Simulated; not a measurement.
# AlFe: which structure is lowest, part 3 of 4

Aim: relax 2 candidate structures of AlFe by the same steps and rank them by energy.

DFT PBE, scalar-relativistic, plane waves, PAW. Earlier steps stand in the parts before.

### Step 4. Changing settings: xc revpbe, ecutwfc left out

Contents of input.yaml:

```yaml
crystal:
  lattice:
    - [2.8751561011, 0.0, 0.0]
    - [0.0, 2.8751561011, 0.0]
    - [0.0, 0.0, 2.8733413645]
  atoms:
    - { symbol: Al, position: [0.5, 0.5, 0.5] }
    - { symbol: Fe, position: [0.0, 0.0, 0.0], spin: 1.69 }
kpoints:
  mp_grid: { grid: [20, 20, 16] }
hamiltonian:
  xc: revpbe
scf:
  occupations: { method: gaussian, width: 0.1 }
output:
  forces: true
  eigenvalues: true
  stress: true
magnetization:
  spin_polarized: true
```

Launch:

```
> dft run input.yaml --threads 1 --pin off --max-ram 2560MiB --backend cpu --events-out ev --progress --plain --runs-dir out
```

The log of the run (excerpt; [...] marks lines left out):

```text
Warning: RAYON_NUM_THREADS=1 ignored (pool sized by the plan → 1); use --threads N
[...]
Pseudopotentials: kind: paw
Pseudopotential: Al, paw, valence charge 3, recommended cutoff 420 eV (normal), Al.paw
Pseudopotential: Fe, paw, valence charge 16, recommended cutoff 420 eV (normal), Fe.paw
Functional definition: revPBE
[...]
Crystal: 2 atoms, lattice volume = 23.753 Å³
[...]
  atom   2  Fe     0.00000000     0.00000000     0.00000000
[...]
--- Stress (GPa, compression-positive) ---
        3.048464      -0.000000      -0.000000
       -0.000000       3.048464      -0.000000
       -0.000000      -0.000000       2.976802
  P = ⅓ Tr σ = 3.0246 GPa (30.246 kbar)
--- Band table (eV; the first three rows and the last of 1188) ---
  k-point 0 ↑: bands = ["-72.6458", "-38.6574", "-38.6516", "-38.6516", "3.7157", "11.6280", "11.6346", "13.7594", "13.7594", "13.7595", "20.4878", "20.4878", "20.5110", "23.4225", "23.4248"]
[...]
```

It took 17 s on 1 thread of Intel Xeon 6975P-C (Granite Rapids), shared host; peak memory 0.64 GiB.

| run | ending | energy change | pressure (GPa) | gap (eV) | abs. moment (μB) | force (eV/Å) | cycles | time |
| --- | --- | --- | --- | --- | --- | --- | --- | --- |
| step 3 | converged | - | 0.0 | 0.00 | 0.80 | 0.00 | - | 3.7 min |
| variant | converged | not comparable | 3.0 | 0.00 | 0.81 | 0.00 | 11 | 17 s |

Total energies don't compare across a change of functional; the pressure goes from 0.0 to 3.0 GPa. At this fixed cell a higher pressure means that this functional prefers a larger volume than the reference.

### Step 5. Relaxation repeated (candidate A)

Contents of input.yaml:

```yaml
crystal:
  lattice:
    - [2.8751561011, 0.0, 0.0]
    - [0.0, 2.8751561011, 0.0]
    - [0.0, 0.0, 2.8733413645]
  atoms:
    - { symbol: Al, position: [0.5, 0.5, 0.5] }
    - { symbol: Fe, position: [0.0, 0.0, 0.0], spin: 0.81 }
basis:
  ecutwfc: 420
kpoints:
  mp_grid: { grid: [20, 20, 20] }
hamiltonian:
  xc: pbe
scf:
  occupations: { method: gaussian, width: 0.1 }
output:
  forces: true
  stress: true
  eigenvalues: true
  populations: true
  write_density: true
  write_potential: true
  elf: true
  volumetric_format: npy
magnetization:
  spin_polarized: true
relax:
  adjacent_minimum: "off"
  f_tol: 0.01
  max_steps: 80
  cell: { stress_tol: 0.05 }
```

Launch:

```
> dft run input.yaml --threads 1 --pin off --max-ram 2560MiB --backend cpu --events-out ev --progress --plain --runs-dir out
```

The log of the run (excerpt; [...] marks lines left out):

```text
Warning: RAYON_NUM_THREADS=1 ignored (pool sized by the plan → 1); use --threads N
[...]
[... 4 set-up lines as earlier in the session ...]
[...]
Crystal: 2 atoms, lattice volume = 23.753 Å³
[...]
    - [2.874939483378061, 4.815838292015457e-35, 1.926335316806183e-34]
    - [4.815838292015457e-35, 2.874939483378061, 4.815838292015457e-35]
    - [1.9251194554475794e-34, 4.8127986386189484e-35, 2.8740656074627373]
  atoms:
    - { symbol: Al, position: [0.5, 0.5, 0.5] }
    - { symbol: Fe, position: [-2.2322958927461934e-36, -2.0442270080093345e-38, -3.217223493417518e-86] }
--- Löwdin populations: 2 sites ---
  site symbol       q [e]    m [muB]
     0     Al      3.1460    -0.0625
     1     Fe     15.6953     0.7636
  spilling = 0.008349 (of n_electrons = 19.000000)
```

Run time: 55 s. Hardware: 1 thread of Intel Xeon 6975P-C (Granite Rapids), shared host; peak memory 0.74 GiB.

The steps of the relaxation:

```
step  energy from step 1 (eV/cell)  largest force component (eV/Å)  pressure (GPa)  volume (Å³)
   1                        0.0000                          0.0000            0.03        23.75
   2                        0.0000                          0.0000            0.01        23.75
   3                        0.0000                          0.0000            0.01        23.75
```

Step 1 is the start. Step 3 repeats the geometry before it on a plane-wave basis chosen anew for that cell, so its energy need not be comparable with the rows above.

|  | before | after | change |
| --- | --- | --- | --- |
| a (Å) | 2.875 | 2.875 | 0.0 % |
| b (Å) | 2.875 | 2.875 | 0.0 % |
| c (Å) | 2.873 | 2.874 | 0.0 % |
| volume (Å³/atom) | 11.88 | 11.88 | 0.0 % |
| shortest distance (Å) | 2.489 | 2.490 | 0.0 % |
| space group (0.01 Å) | Pm-3m | Pm-3m | same |

Site by site:

| atom | moment in the atom's sphere (μB) | Löwdin electrons |
| --- | --- | --- |
| Al1 | -0.03 | 3.15 |
| Fe2 | 0.74 | 15.70 |

The Löwdin counts miss 0.16 of the 19 electrons, which the atomic orbitals do not span, so they are no charges.

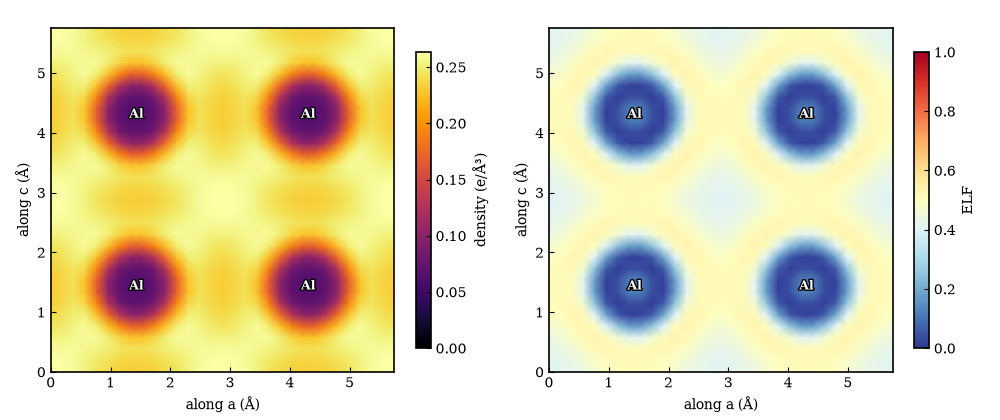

Density (left) and ELF (right) in a lattice plane of the grid's cell (edges 2.87 and 2.87 Å, at 0.500 of the third edge), which holds Al. Only atoms in the plane are labelled. Both are smooth fields of the valence electrons: close to the nuclei they are not physical.

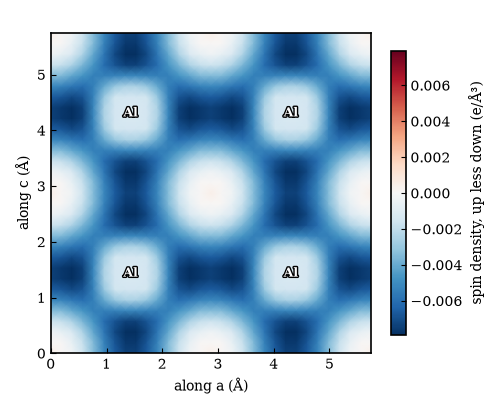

Spin density in a lattice plane of the grid's cell (edges 2.87 and 2.87 Å, at 0.500 of the third edge), which holds Al.

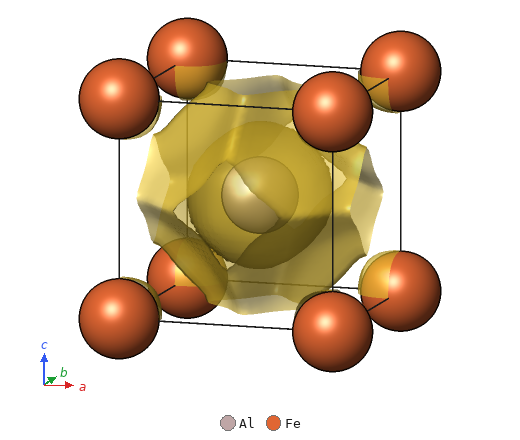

Surface of ELF = 0.47, drawn in one cell.

Maxima of ELF outside the ion cores: 0.53 in the shell around Al, 1.1 Å from Al.

### Step 6. Candidate B: LiPd type (P-6m2, No. 187)

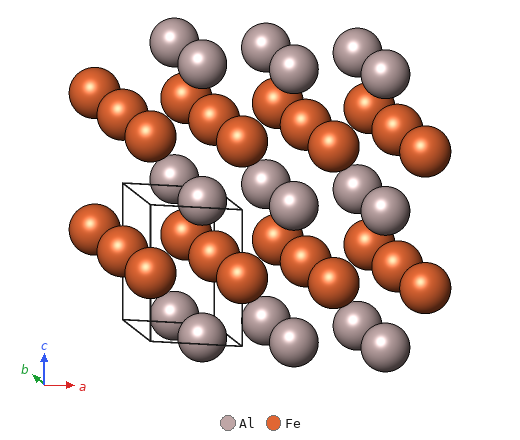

The start of candidate B, seen slightly off an axis (aluminium light grey, iron orange); 3×2×2 cells, with atoms on the faces drawn twice.

```cif
data_structure
_symmetry_space_group_name_H-M 'P-6m2'
_symmetry_Int_Tables_number 187
_cell_length_a 2.6871
_cell_length_b 2.6871
_cell_length_c 4.0293
_cell_angle_alpha 90.000
_cell_angle_beta 90.000
_cell_angle_gamma 120.000
_cell_volume 25.20
loop_
_atom_site_label
_atom_site_type_symbol
_atom_site_symmetry_multiplicity
_atom_site_Wyckoff_symbol
_atom_site_fract_x
_atom_site_fract_y
_atom_site_fract_z
_atom_site_occupancy
Al1 Al 1 e 0.66667 0.33333 0.00000 1
Fe1 Fe 1 b 0.00000 0.00000 0.50000 1
```

### Step 7. A first look at the start (candidate B)

Contents of input.yaml:

```yaml
crystal:
  lattice:
    - [2.6871430724, 0.0, 0.0]
    - [-1.3435715362, 2.3271341643, 0.0]
    - [0.0, 0.0, 4.0292593447]
  atoms:
    - { symbol: Al, position: [0.6666666667, 0.3333333333, 0.0] }
    - { symbol: Fe, position: [0.0, 0.0, 0.5], spin: 4.0 }
basis:
  ecutwfc: 420
kpoints:
  mp_grid: { grid: [6, 6, 4] }
hamiltonian:
  xc: pbe
scf:
  occupations: { method: gaussian, width: 0.1 }
  lower_state_search: "off"
output:
  forces: true
  stress: true
  eigenvalues: true
  populations: true
magnetization:
  spin_polarized: true
```

Launch:

```
> dft run input.yaml --threads 1 --pin off --max-ram 2560MiB --backend cpu --events-out ev --progress --plain --runs-dir out
```

The log of the run:

```text
Warning: RAYON_NUM_THREADS=1 ignored (pool sized by the plan → 1); use --threads N
[... 9 set-up lines as earlier in the session ...]
Crystal: 2 atoms, lattice volume = 25.196 Å³
Basis set: ecut = 420 eV, 499 PW (Γ), exchange–correlation on 36×36×54 points (8 copies of the dense FFT grid, shifted against one another)
Bands: 16, of which v1, the nominal top of the filled ones, is band 10 counted from 1 (9 counted from 0)
Symmetry: 12 space group operations
Space group: P-6m2 (ITA 187), of the structure as read, at distance tolerance 2.9e-5 Å
Magnetic group: BNS 187.209 (UNI 1439), of the structure as read, at distance tolerance 2.9e-5 Å
k-points: 21 of 144 (time reversal used)
[... 6 set-up lines as earlier in the session ...]
Starting moments: Σ|m| = 4 μB on 1 of 2 sites
[... 2 set-up lines as earlier in the session ...]
iter 1 solved again at ethr=2.16e-3 eV; its pass at ethr=3.10e-3 eV (dr2=4.10e-1 eV) is discarded
SCF iter   1: F=—  HF=-5018.037055 eV  |F-HF|=—  |Δ(HF+E_count)|=         —  Δρ=9.06e-2 (↑9.06e-2 ↓7.97e-2)  dr2=4.09e-1  dr2_m=1.61e0  M=2.418 μB ∫|m|=2.752 μB  β_m=0.30  ethr=2.16e-3  ⟨swp⟩=1.0  Hψ=4072  notcnv=0
Mixer restart at iter 1: flushing history
preconditioner: auto → none  [metal: Δε(μ)=0.015 eV  Ē_g=10.304 eV  σ=0.100 eV  W_gap=0.08  n_scr=2 (ndim 8)  ℏωp=24.5 eV  f_vac=0.000  D(μ)=2.43/eV (n_scr^D=34)  sad-step TF]
spin-set hold released at iteration 1 (the charge has settled, or the pull on large starting moments outlasts its swing): the magnetisation degrees of freedom join the quasi-Newton model from the next iteration; the mixer history was flushed
SCF iter   2: F=—  HF=-5018.185394 eV  |F-HF|=—  |Δ(HF+E_count)|=   1.48e-1  Δρ=7.36e-2 (↑7.36e-2 ↓7.17e-2)  dr2=3.44e-1  dr2_m=1.18e0  M=2.199 μB ∫|m|=2.628 μB  β_m=0.41  ethr=2.15e-3  ⟨swp⟩=1.8  Hψ=781  notcnv=0
SCF iter   3: F=—  HF=-5018.860464 eV  |F-HF|=—  |Δ(HF+E_count)|=   6.75e-1  Δρ=7.75e-2 (↑7.75e-2 ↓4.49e-2)  dr2=3.59e0  dr2_m=6.56e-2  M=1.974 μB ∫|m|=2.344 μB  β_m=0.40  ethr=1.81e-3  ⟨swp⟩=3.2  Hψ=1418  notcnv=0  defer=4
SCF iter   4: F=—  HF=-5018.352280 eV  |F-HF|=—  |Δ(HF+E_count)|=   5.08e-1  Δρ=2.12e-2 (↑2.09e-2 ↓2.12e-2)  dr2=1.22e-2  dr2_m=9.68e-2  M=1.769 μB ∫|m|=2.126 μB  β_m=0.39  ethr=1.81e-3  ⟨swp⟩=2.8  Hψ=1515  notcnv=0  defer=71
SCF iter   5: F=—  HF=-5018.391620 eV  |F-HF|=—  |Δ(HF+E_count)|=   3.93e-2  Δρ=3.66e-3 (↑3.15e-3 ↓3.66e-3)  dr2=2.02e-3  dr2_m=1.96e-3  M=1.857 μB ∫|m|=2.224 μB  β_m=0.55  ethr=6.40e-5  ⟨swp⟩=2.2  Hψ=1085  notcnv=0  defer=67
SCF iter   6: F=—  HF=-5018.394152 eV  |F-HF|=—  |Δ(HF+E_count)|=   2.53e-3  Δρ=1.69e-3 (↑1.64e-3 ↓1.69e-3)  dr2=1.38e-4  dr2_m=6.05e-4  M=1.865 μB ∫|m|=2.210 μB  β_m=0.63  ethr=1.06e-5  ⟨swp⟩=2.2  Hψ=820  notcnv=0  defer=67
SCF iter   7: F=—  HF=-5018.394738 eV  |F-HF|=—  |Δ(HF+E_count)|=   5.86e-4  Δρ=3.53e-4 (↑3.53e-4 ↓3.24e-4)  dr2=2.77e-5  dr2_m=1.66e-5  M=1.866 μB ∫|m|=2.192 μB  β_m=0.82  ethr=7.26e-7  ⟨swp⟩=2.0  Hψ=893  notcnv=0  defer=67
SCF iter   8: F=—  HF=-5018.394748 eV  |F-HF|=—  |Δ(HF+E_count)|=   1.04e-5  Δρ=2.18e-4 (↑2.18e-4 ↓8.25e-5)  dr2=4.07e-6  dr2_m=4.97e-6  M=1.866 μB ∫|m|=2.189 μB  β_m=0.89  ethr=1.46e-7  ⟨swp⟩=2.0  Hψ=811  notcnv=0  defer=67
SCF iter   9: F=—  HF=-5018.394749 eV  |F-HF|=—  |Δ(HF+E_count)|=   1.12e-6  Δρ=4.11e-5 (↑1.56e-5 ↓4.11e-5)  dr2=6.59e-7  dr2_m=1.01e-7  M=1.866 μB ∫|m|=2.188 μB  β_m=0.88  ethr=2.14e-8  ⟨swp⟩=1.6  Hψ=705  notcnv=0  defer=67
SCF iter  10: F=-5018.394749 eV  HF=-5018.394749 eV  |F-HF|=1.85e-8  |Δ(HF+E_count)|=   7.49e-8  Δρ=1.26e-5 (↑1.26e-5 ↓6.79e-6)  dr2=2.03e-8  dr2_m=1.34e-8  M=1.866 μB ∫|m|=2.187 μB  ethr=5.26e-10  ⟨swp⟩=7.8  Hψ=2941  notcnv=0
SCF 1 converged in 10 iterations: F = -5018.394749 eV  dr2 = 2.03e-8
SCF converged after 10 iterations
Magnetization: 1.8659 μB (10.4330 up, 8.5670 down)
Absolute magnetization: 2.1875 μB (∫|ρ↑−ρ↓|, with the PAW one-centre terms)
Spin contamination: 0.0712 ħ² per cell (⟨S²⟩ above its minimum at these occupations)
Per-site moments (μB) at R_I (Å): [(-0.06414652881793598, 1.0488898732059988), (2.0084633197131883, 1.0488898732059988)]
Free energy (F): -5018.394749 eV
Harris-Foulkes:  -5018.394749 eV  (|F-HF|=1.85e-8)
Internal energy: -5018.390130 eV  (E = F + TS)
E sigma→0 (E₀):  -5018.392440 eV
Entropy (-TS):   -0.004619 eV (-2.309 meV/atom)
Fermi energy:    13.472492 eV
--- Per-component energies (eV) ---
  E_band       = -265.856487
  E_kinetic    = 376.525448
  E_local      = -2988.170043  (includes V_loc(G=0)·N_el)
  E_nonlocal   = 228.876457
  E_hartree    = 1301.071789
  E_xc         = -158.776465
  E_vxc        = -182.242623  (∫ρ·V_xc dr)
  E_paw        = -1834.049525  (= ΣΔE_a)
  E_vpaw       = -302.984954  (= ΣTr[D̂ρ^β])
  E_aug_tail   = 0.000855  (compensation charges beyond the density's cutoff)
  E_ewald      = -1943.868645
  E_smearing   = -0.004619  (= −TS)
  E_closure    = 0.000000  (closes the sum)
  Σ components = -5018.394749   (vs F -5018.394749, Δ=0.00e0)
--- Forces (eV/Å), atoms counted from 1 ---
  atom   1  Al     0.00000000     0.00000000     0.00000000
  atom   2  Fe     0.00000000    -0.00000000    -0.00000000
  max |Σ_I F_I| component: 5.09e-17 eV/Å
--- Stress (GPa, compression-positive) ---
        2.483469       0.000000       0.000000
        0.000000       2.483469       0.000000
        0.000000       0.000000       3.211038
  P = ⅓ Tr σ = 2.7260 GPa (27.260 kbar)
--- Band table (eV; the first three rows and the last of 42) ---
  k-point 0 ↑: bands = ["-74.3918", "-40.4264", "-40.3681", "-40.3681", "2.8068", "9.6390", "11.5003", "11.5189", "11.5189", "12.2063", "12.2063", "16.1496", "27.1698", "27.1698", "29.1466", "29.1466"]
  k-point 1 ↑: bands = ["-74.3918", "-40.4271", "-40.3681", "-40.3681", "3.3512", "8.1713", "11.0561", "11.5220", "11.5220", "12.1786", "12.1786", "18.8787", "27.6266", "27.6266", "29.1810", "29.1810"]
  k-point 2 ↑: bands = ["-74.3918", "-40.4277", "-40.3681", "-40.3681", "4.3177", "6.4250", "10.9814", "11.5252", "11.5252", "12.1512", "12.1512", "22.3371", "26.3980", "28.0935", "28.0935", "29.4262"]
  k-point 20 ↓: bands = ["-72.0554", "-38.2861", "-38.1570", "-38.1554", "10.5844", "11.0789", "11.6906", "12.1377", "12.3835", "13.1818", "16.1796", "17.8579", "18.2519", "18.2541", "18.9496", "31.0997"]
--- Löwdin populations: 2 sites ---
  site symbol       q [e]    m [muB]
     0     Al      3.2670    -0.1481
     1     Fe     15.5530     2.0464
  spilling = 0.009474 (of n_electrons = 19.000000)
```

Wall time 1.4 s (1 thread of Intel Xeon 6975P-C (Granite Rapids), shared host); peak memory 0.3 GiB.

By site:

| atom | moment in the atom's sphere (μB) | Löwdin electrons |
| --- | --- | --- |
| Al1 | -0.06 | 3.27 |
| Fe2 | 2.01 | 15.55 |

The Löwdin counts miss 0.18 of the 19 electrons, which the atomic orbitals do not span, so they are no charges.

From the probe: pressure 2.7 GPa, largest force 0.00 eV/Å, gap on this mesh none (metal). The gap decides the next run's mesh: 24×24×14 points.

[end of part 3 of 4]
